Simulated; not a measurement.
# Two runs on C3H9GeN

System: C3H9GeN, SMILES C=CC[NH][GeH3].
Method of the first run: RKS PBE0-D4/def2-TZVPP.

The geometry comes from this level: PBE0-D4/def2-TZVP. Text and figures count atoms from 1; the logs count them from 0 in places.

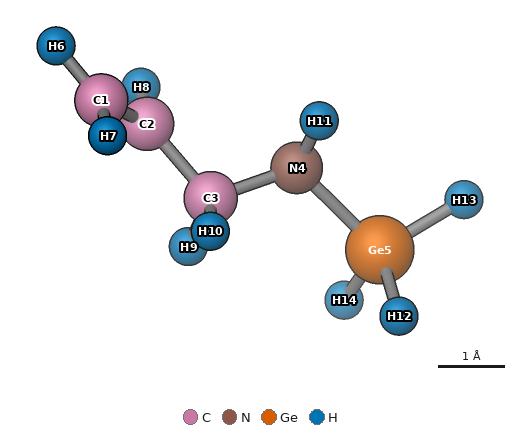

Figure 1. The structure as given in the input (ball-and-stick view, seen at a tilt; atoms are numbered from 1 in the order of the input). Sticks mark near contacts.

The input, the first run:
```yaml
crystal:
  periodic: [false, false, false]
  atoms:
    - {symbol: C, position_ang: [0.020435, 0.596802, -2.628725]}
    - {symbol: C, position_ang: [-0.577022, 0.093204, -1.558366]}
    - {symbol: C, position_ang: [-0.226440, 0.452671, -0.151863]}
    - {symbol: N, position_ang: [0.130431, -0.734844, 0.606383]}
    - {symbol: Ge, position_ang: [0.258855, -0.604474, 2.436538]}
    - {symbol: H, position_ang: [-0.265001, 0.303828, -3.632372]}
    - {symbol: H, position_ang: [0.817052, 1.329376, -2.536687]}
    - {symbol: H, position_ang: [-1.362749, -0.650849, -1.667889]}
    - {symbol: H, position_ang: [-1.104398, 0.903670, 0.328957]}
    - {symbol: H, position_ang: [0.556638, 1.227124, -0.161657]}
    - {symbol: H, position_ang: [0.910762, -1.215768, 0.179251]}
    - {symbol: H, position_ang: [1.274550, 0.467140, 2.903317]}
    - {symbol: H, position_ang: [0.689027, -1.982937, 2.957856]}
    - {symbol: H, position_ang: [-1.134940, -0.214043, 2.954154]}
basis:
  gaussian: {orbitals: def2-TZVPP}
hamiltonian: {xc: pbe0, dispersion: d4}
output: {orbitals: {seedname: orbitals}}
```

Launched with:
```bash
dft run in.yaml --threads 4 --pin off --events-out ev --progress --plain --max-ram 11315MiB
```

Hardware: 4 threads of Intel Xeon @ 2.50GHz, 31 GiB of memory available, shared host.

Output (the first run):
```
Functional definition: PBE0
  parameter a = 0.25
  parameter kappa = 0.804
  parameter beta = 0.06672455060314922
  exchange = (1 - a)*pbe_x(kappa = kappa, mu = beta*pi^2/3) + a*exact_x
  correlation = pbe_c(beta = beta)
1627 factors; their error is unknown
mean field evaluation 1: about -61243.7966 eV, gradient 6.9e1 eV
mean field evaluation 2: about -61230.9169 eV, gradient 9.9e1 eV
mean field evaluation 4: about -61253.7059 eV, gradient 6.7e0 eV
mean field evaluation 8: about -61253.8099 eV, gradient 1.3e-1 eV
mean field evaluation 16: about -61254.0766 eV, gradient 1.7e-4 eV
mean field -61254.07663756 eV, -2251.0457969261 hartree, gradient 5.6e-5 eV, S^2 0.000000; 0 other end points of the search recorded, 0 dependent functions left out
reference -61254.07667467 eV, -2251.0457982899 hartree; 33, 33 occupied and 265, 265 virtual orbitals, 1627 factors
Total energy: -61254.31163310 eV, -2251.0544328526 hartree
```

The input of the second run differs as follows (lines with − go, lines with + come):
```diff
-  gaussian: {orbitals: def2-TZVPP}
+  gaussian: {orbitals: "def2-QZVPP.json"}
```

What does this change do to the results?

The total energy of the second run is 34.7 kcal/mol lower, which measures the change of settings and not a stability. The LUMO goes from 0.01 to −0.10 eV. The basis functions go from 298 to 587. On the same kind of shared host the second run took about 2.8 times as long.

Output (the second run):
```
Functional definition: PBE0
  parameter a = 0.25
  parameter kappa = 0.804
  parameter beta = 0.06672455060314922
  exchange = (1 - a)*pbe_x(kappa = kappa, mu = beta*pi^2/3) + a*exact_x
  correlation = pbe_c(beta = beta)
1814 factors; their error is unknown
mean field evaluation 1: about -61244.3527 eV, gradient 7.2e1 eV
mean field evaluation 2: about -61228.1994 eV, gradient 1.1e2 eV
mean field evaluation 4: about -61255.3078 eV, gradient 7.7e0 eV
mean field evaluation 8: about -61255.4385 eV, gradient 2.0e-1 eV
mean field evaluation 16: about -61255.5802 eV, gradient 2.1e-4 eV
mean field -61255.58024026 eV, -2251.1010533059 hartree, gradient 5.5e-5 eV, S^2 0.000000; 0 other end points of the search recorded, 0 dependent functions left out
reference -61255.58028803 eV, -2251.1010550615 hartree; 33, 33 occupied and 554, 554 virtual orbitals, 1814 factors
Total energy: -61255.81524645 eV, -2251.1096896243 hartree
```

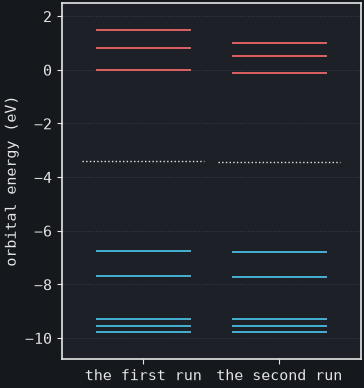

Figure 2. The five highest filled and three lowest empty orbital energies of the two runs; the dotted lines part filled from empty levels. The HOMO–LUMO gap is 6.78 eV in the first run and 6.69 eV in the second run.

The two runs side by side:

```csv
quantity,the first run,the second run
outcome,converged,converged
total energy (hartree),−2251.054433,−2251.109690
HOMO (eV),−6.77,−6.80
LUMO (eV),0.01,−0.10
basis functions,298,587
wall time (shared host),4.9 s,14 s
```
